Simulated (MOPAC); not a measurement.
## Optimise calculation, with input and output: CH5AlClNO

- system: CH5AlClNO, SMILES [NH2][AlH][CH](O)Cl
- method: PM6-D3H4, closed shell, dispersion D3H4, COSMO solvent benzene (MOPAC 23.2.5)

The run did not end well. The geometry: force field.

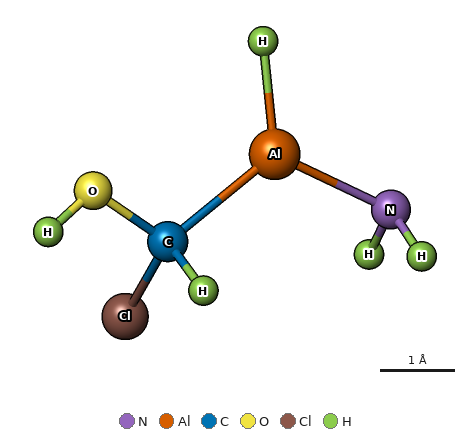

*The structure (ball-and-stick view, seen at a tilt). Sticks mark near contacts.*

### Input (input.mop)
```
pm6-d3h4 eps=2.27 scfcrt=100 gnorm=0.01 itry=94 cycles=30 sigma pl aux(precision=6) threads=1


N     -0.303800 1     1.469800 1     1.742400 1
Al    -0.680300 1    -0.113400 1     0.780000 1
C      0.357700 1    -0.535800 1    -0.857900 1
O      0.038100 1    -1.754500 1    -1.365100 1
Cl     0.147900 1     0.744500 1    -2.066800 1
H      0.656500 1     1.524900 1     1.999200 1
H     -0.453600 1     2.295600 1     1.050500 1
H     -1.765700 1    -1.104500 1     1.279300 1
H      1.467700 1    -0.569000 1    -0.514100 1
H      0.618600 1    -2.008700 1    -2.044600 1
```

Hardware: 1 thread of Arm Neoverse N1, 98 GiB of memory available, shared host.

Launch command:
```bash
mopac input.mop
```

### Log
```
MOPAC v23.2.5
PM6-D3H4 CALCULATION RESULTS

 *  PM6-D3H4   - CORRECT DISPERSION AND HYDROGEN BOND TERMS USING THE D3H4 METHOD
 *  EPS=2.27   - USE COSMO IMPLICIT SOLVATION MODEL
 *  SIGMA      - GEOMETRY TO BE OPTIMIZED USING SIGMA.
 *  THREADS=1  - MULTI-THREADING NOT USED
 *  CYCLES=    - DO A MAXIMUM OF 30 STEPS
 *  GNORM      - EXIT WHEN GRADIENT NORM DROPS BELOW 0.010
 *  SCFCRT     - DEFAULT SCF CRITERION REPLACED BY    100.
 *  ITRY=      - DO A MAXIMUM OF    94 ITERATIONS FOR SCF
 *  AUX        - OUTPUT AUXILIARY INFORMATION
 *  PL         - MONITOR CONVERGENCE IN DENSITY MATRIX
pm6-d3h4 eps=2.27 scfcrt=100 gnorm=0.01 itry=94 cycles=30 sigma pl aux(precision=6) threads=1

   ATOM   CHEMICAL          X               Y               Z
  NUMBER   SYMBOL      (ANGSTROMS)     (ANGSTROMS)     (ANGSTROMS)

     1       N         -0.30380000  *   1.46980000  *   1.74240000  *
     2      Al         -0.68030000  *  -0.11340000  *   0.78000000  *
     3       C          0.35770000  *  -0.53580000  *  -0.85790000  *
     4       O          0.03810000  *  -1.75450000  *  -1.36510000  *
     5      Cl          0.14790000  *   0.74450000  *  -2.06680000  *
     6       H          0.65650000  *   1.52490000  *   1.99920000  *
     7       H         -0.45360000  *   2.29560000  *   1.05050000  *
     8       H         -1.76570000  *  -1.10450000  *   1.27930000  *
     9       H          1.46770000  *  -0.56900000  *  -0.51410000  *
    10       H          0.61860000  *  -2.00870000  *  -2.04460000  *

          CARTESIAN COORDINATES

    NO.       ATOM           X           Y           Z

     1         N         -0.3038      1.4698      1.7424
     2        Al         -0.6803     -0.1134      0.7800
     3         C          0.3577     -0.5358     -0.8579
     4         O          0.0381     -1.7545     -1.3651
     5        Cl          0.1479      0.7445     -2.0668
     6         H          0.6565      1.5249      1.9992
     7         H         -0.4536      2.2956      1.0505
     8         H         -1.7657     -1.1045      1.2793
     9         H          1.4677     -0.5690     -0.5141
    10         H          0.6186     -2.0087     -2.0446

           Empirical Formula: C H5 N O Al Cl  =    10 atoms

      MOLECULAR POINT GROUP   :   C1

      RHF CALCULATION, NO. OF DOUBLY OCCUPIED LEVELS = 15

      Transition state refinement using SIGMA
  SCF CRITERION =     100.0
 ITERATION   1 PLS= 0.100E+01 0.000E+00 ENERGY     3910.894668 DELTAE 3810.8946683
 ITERATION   2 PLS= 0.112E+01 0.000E+00 ENERGY       12.119309 DELTAE-3898.7753588
 ITERATION   3 PLS= 0.643E-01 0.000E+00 ENERGY      -12.229090 DELTAE  -24.3483994
 ITERATION   4 PLS= 0.753E-01 0.000E+00 ENERGY      -79.859947 DELTAE  -67.6308574
 ITERATION   1 PLS= 0.117E+00 0.000E+00 ENERGY       -0.976140 DELTAE -100.9761397
 ITERATION   2 PLS= 0.866E-01 0.000E+00 ENERGY      -29.283952 DELTAE  -28.3078122
 ITERATION   3 PLS= 0.171E-01 0.000E+00 ENERGY      -29.911149 DELTAE   -0.6271967
 ITERATION   4 PLS= 0.921E-02 0.000E+00 ENERGY      -30.229374 DELTAE   -0.3182249

          HESSIAN CALCULATED NUMERICALLY

 ITERATION   1 PLS= 0.129E-02 0.000E+00 ENERGY      -29.895009 DELTAE -129.8950091
 ITERATION   2 PLS= 0.119E-02 0.000E+00 ENERGY      -29.902528 DELTAE   -0.0075191
 ITERATION   3 PLS= 0.432E-03 0.000E+00 ENERGY      -29.903702 DELTAE   -0.0011743
 ITERATION   4 PLS= 0.248E-03 0.000E+00 ENERGY      -29.904618 DELTAE   -0.0009158
 ITERATION   1 PLS= 0.413E-04 0.000E+00 ENERGY      -29.962169 DELTAE -129.9621688
 ITERATION   2 PLS= 0.117E-02 0.000E+00 ENERGY      -29.975916 DELTAE   -0.0137471
 ITERATION   3 PLS= 0.479E-03 0.000E+00 ENERGY      -29.977633 DELTAE   -0.0017173
 ITERATION   4 PLS= 0.250E-03 0.000E+00 ENERGY      -29.978348 DELTAE   -0.0007145
 ITERATION   1 PLS= 0.401E-04 0.000E+00 ENERGY      -29.785772 DELTAE -129.7857720
 ITERATION   2 PLS= 0.141E-02 0.000E+00 ENERGY      -29.798885 DELTAE   -0.0131133
[... 100 lines of further cycles ...]
 ITERATION   3 PLS= 0.778E-03 0.000E+00 ENERGY      -30.157443 DELTAE   -0.0008144
 ITERATION   4 PLS= 0.405E-03 0.000E+00 ENERGY      -30.157958 DELTAE   -0.0005155
 ITERATION   1 PLS= 0.390E-04 0.000E+00 ENERGY      -30.012162 DELTAE -130.0121619
 ITERATION   2 PLS= 0.157E-02 0.000E+00 ENERGY      -30.019499 DELTAE   -0.0073368
 ITERATION   3 PLS= 0.890E-03 0.000E+00 ENERGY      -30.020514 DELTAE   -0.0010158
 ITERATION   4 PLS= 0.464E-03 0.000E+00 ENERGY      -30.021053 DELTAE   -0.0005386
 ITERATION   1 PLS= 0.493E-04 0.000E+00 ENERGY      -29.957639 DELTAE -129.9576392
 ITERATION   2 PLS= 0.178E-02 0.000E+00 ENERGY      -29.964554 DELTAE   -0.0069149
 ITERATION   3 PLS= 0.848E-03 0.000E+00 ENERGY      -29.965789 DELTAE   -0.0012344
 ITERATION   4 PLS= 0.393E-03 0.000E+00 ENERGY      -29.966423 DELTAE   -0.0006341

 ITERATION   1 PLS= 0.630E-04 0.000E+00 ENERGY      -30.093664 DELTAE -130.0936637
 ITERATION   2 PLS= 0.109E-02 0.000E+00 ENERGY      -30.097717 DELTAE   -0.0040536
 ITERATION   3 PLS= 0.520E-03 0.000E+00 ENERGY      -30.098211 DELTAE   -0.0004939
 ITERATION   4 PLS= 0.248E-03 0.000E+00 ENERGY      -30.098442 DELTAE   -0.0002311
 ITERATION   1 PLS= 0.428E-04 0.000E+00 ENERGY      -30.098314 DELTAE -130.0983137
 ITERATION   2 PLS= 0.202E-04 0.000E+00 ENERGY      -30.098315 DELTAE   -0.0000016
 ITERATION   3 PLS= 0.109E-04 0.000E+00 ENERGY      -30.098316 DELTAE   -0.0000004
 ITERATION   4 PLS= 0.614E-05 0.000E+00 ENERGY      -30.098316 DELTAE   -0.0000001
 ITERATION   1 PLS= 0.352E-05 0.000E+00 ENERGY      -30.098700 DELTAE -130.0986998
 ITERATION   2 PLS= 0.225E-04 0.000E+00 ENERGY      -30.098708 DELTAE   -0.0000080
[... 760 lines of further cycles ...]
 ITERATION   4 PLS= 0.655E-02 0.000E+00 ENERGY      -31.709219 DELTAE   -0.8594569
 ITERATION   1 PLS= 0.848E-03 0.000E+00 ENERGY      -10.611413 DELTAE -110.6114126
 ITERATION   2 PLS= 0.247E-01 0.000E+00 ENERGY      -16.618347 DELTAE   -6.0069341
 ITERATION   3 PLS= 0.782E-02 0.000E+00 ENERGY      -17.570924 DELTAE   -0.9525769
 ITERATION   4 PLS= 0.415E-02 0.000E+00 ENERGY      -18.069819 DELTAE   -0.4988953
 ITERATION   1 PLS= 0.509E-03 0.000E+00 ENERGY       37.198759 DELTAE  -62.8012407
 ITERATION   2 PLS= 0.560E-01 0.000E+00 ENERGY      -26.871674 DELTAE  -64.0704336
 ITERATION   3 PLS= 0.384E-01 0.000E+00 ENERGY      -37.190263 DELTAE  -10.3185890
 ITERATION   4 PLS= 0.195E-01 0.000E+00 ENERGY      -42.401186 DELTAE   -5.2109228
 CYCLE:    31 TIME:   0.098 TIME LEFT:  2.00D  GRAD.:    17.917 HEAT: -39.77205

          - - - - - - - TIME UP - - - - - - -

           - THE CALCULATION IS BEING DUMPED TO DISK
             RESTART IT USING THE KEY-WORD "RESTART"

          CURRENT VALUE OF GRADIENT NORM =   17.917422

          CURRENT VALUE OF GEOMETRY

 pm6-d3h4 eps=2.27 scfcrt=100 gnorm=0.01 itry=94 cycles=30 sigma pl aux(precision=6) threads=1

  N    -0.24369149 +1   1.42373832 +1   1.62123304 +1
 Al    -0.57837965 +1  -0.12584593 +1   0.75806605 +1
  C     0.56162289 +1  -0.53495985 +1  -0.79896460 +1
  O     0.22875575 +1  -1.81985965 +1  -1.19081009 +1
 Cl    -0.06685859 +1   0.67842151 +1  -1.99751440 +1
  H     0.71197766 +1   1.46682882 +1   2.02173995 +1
  H    -0.33754790 +1   2.23657762 +1   0.95246437 +1
  H    -1.70054525 +1  -1.11249073 +1   1.17640554 +1
  H     1.65478316 +1  -0.39247612 +1  -0.64704598 +1
  H     0.65920495 +1  -2.06155600 +1  -2.05285113 +1

 *                    *
 * JOB ENDED NORMALLY *
 *                    *

 TOTAL JOB TIME:             1.92 SECONDS

 == MOPAC DONE ==
```

### What the run reported

| quantity | value |
| --- | --- |
| outcome | not converged |
| basis functions | 35 |
| wall time | 2.2 s |
| peak memory | 0.11 GiB |

### What went wrong

Some settings of this run were drawn to be unusual or wrong. The run did not converge. Its last values are not results.
